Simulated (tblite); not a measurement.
Run report: Cu8Cl8, frequency calculation

- system: Cu8Cl8
- method: GFN2-xTB harmonic vibrations, gas phase (tblite 0.8.0)

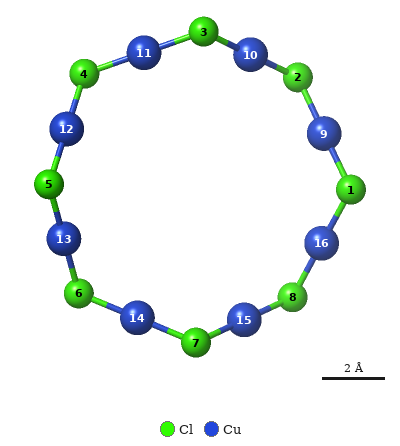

**Figure 1.** The input geometry (ball-and-stick view, seen at a tilt; atoms are numbered from 1 in the order of the input). Sticks mark near contacts.

### Input
```
{"job": {"kind": "ir", "xc": "GFN2-xTB", "basis": "xTB"}, "charge": 0, "multiplicity": 1}
Cl     5.051480     0.002022     0.767269
Cl     3.569247     3.568526    -0.766281
Cl    -0.001963     5.043547     0.767658
Cl    -3.567906     3.564972    -0.770379
Cl    -5.043843     0.000621     0.774403
Cl    -3.572743    -3.565539    -0.769598
Cl    -0.000888    -5.048079     0.764455
Cl     3.571160    -3.566923    -0.766107
Cu     4.301271     1.783673     0.006647
Cu     1.779881     4.301148    -0.004220
Cu    -1.783310     4.301078    -0.001738
Cu    -4.304741     1.782828     0.002441
Cu    -4.307180    -1.776930    -0.008275
Cu    -1.788463    -4.302339     0.005779
Cu     1.784475    -4.305552    -0.001264
Cu     4.308964    -1.777686    -0.007637
```

The first line tells a small driver script what to run in tblite; the rest is the geometry in Å.

Hardware: 2 CPU threads, shared host.

Run as:
```bash
OMP_NUM_THREADS=2 python <driver script> task.json out
```

### What the program printed
```
mode    cm-1     km/mol
  1      -0.2      0.00
  2       2.8      0.00
  3      11.3      0.00
  4      11.4      0.00
  5      17.6      0.01
  6      17.9      0.00
  7      20.2      0.00
  8      21.2      0.01
  9      21.4      0.00
 10      31.1      0.03
 11      65.7      0.02
 12      65.7      0.03
 13      65.9      0.00
 14      68.6      0.00
 15      76.2      0.01
 16      76.3      0.05
 17      76.4      0.00
 18      80.6      0.01
 19      80.7      0.01
 20      87.7     14.09
 21      87.8     14.12
 22      89.2      0.00
 23      89.2      0.00
 24      98.4      0.00
 25      98.6      0.01
 26     106.0     26.40
 27     182.5      0.05
 28     188.3     12.03
 29     188.7     12.54
 30     212.6      0.01
 31     212.9      0.00
 32     252.3      0.00
 33     252.6      0.00
 34     281.6      0.00
 35     340.1     24.03
 36     366.0      0.01
 37     366.6      0.00
 38     399.6      0.01
 39     400.1      0.00
 40     421.3     27.39
 41     421.9     27.79
 42     429.2      0.08
```

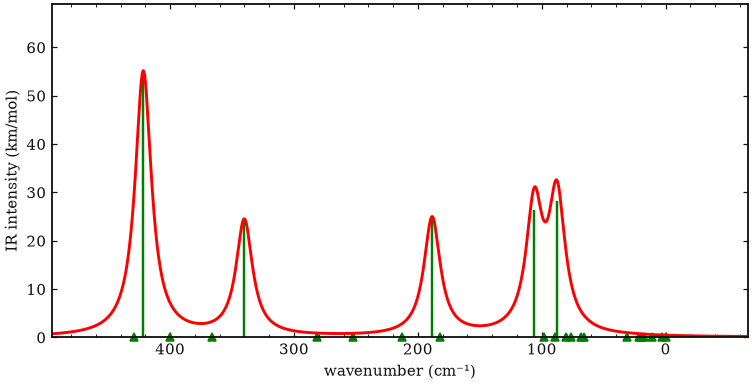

**Figure 2.** Harmonic infrared spectrum, unscaled: sticks (degenerate modes added up, dark ones marked on the axis) with a Lorentzian envelope of 16 cm⁻¹ full width, scaled to the tallest stick. 42 modes from 0i to 429 cm⁻¹, none imaginary. The strongest line is at 422 cm⁻¹ (55 km/mol).

### Summary

```csv
quantity,value
outcome,converged
total energy,−1853.4092 eV
zero-point energy,9.1260 kcal/mol
wall time,2.1 s (CPU time 2.6 s)
peak memory,0.15 GiB
```

Hardware used: 2 threads of Arm Neoverse V2. The machine was shared with other jobs.
